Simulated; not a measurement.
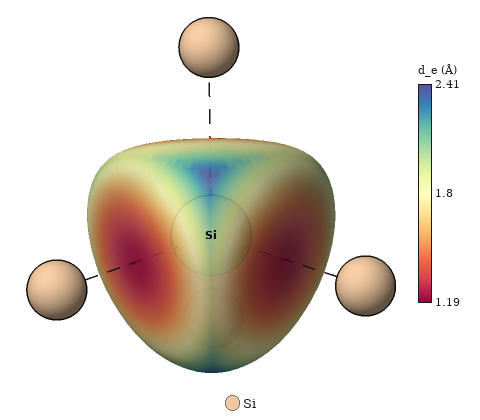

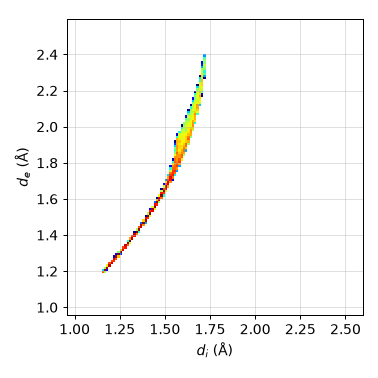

Hirshfeld surface computed for one Si atom in Si (Fd-3m), coloured by d_e. Dashed lines lead to the closest neighbours outside. The second picture is its fingerprint plot, coloured by area on a logarithmic scale (blue little, red much).

The surface is where the fragment's share of the procrystal density (the sum of the densities of spherically averaged neutral Hartree-Fock atoms) equals one half. d_i and d_e are the distances from the surface to the nearest nucleus inside and outside.

Origin of the cell: the input geometry of an electronic-structure calculation (not necessarily at equilibrium).

```
CELL_PARAMETERS angstrom
5.43226 0.00000 0.00000
0.00000 5.43226 0.00000
0.00000 0.00000 5.43226
ATOMIC_POSITIONS crystal
Si 0.50000 0.00000 0.50000
Si 0.25000 0.25000 0.25000
Si 0.50000 0.50000 0.00000
Si 0.25000 0.75000 0.75000
Si 0.00000 0.00000 0.00000
Si 0.75000 0.25000 0.75000
Si 0.00000 0.50000 0.50000
Si 0.75000 0.75000 0.25000
```

### What is the shortest distance from the fragment to an atom outside it?

Si–Si, 2.35 Å.

### How is the surface shared among contacts (nearest atom inside ··· nearest atom outside)?

Si···Si 100 %. The surface faces 4 neighbours with more than 2 % of its area each: 4 Si.

### Give the size and shape of the surface.

It encloses about 13.1 Å³, has an area of about 29 Å² and a globularity of 0.94 (1 for a sphere).

### Where does the fingerprint reach closest to the origin?

The smallest d_i + d_e is about 2.4 Å, which belongs to the shortest contact, Si···Si at 2.35 Å; d_e runs from 1.19 to 2.41 Å.

The PBEsol single point behind this (2 atoms in its input) needed 15 s on 4 threads (processor not recorded). The program was a development build.
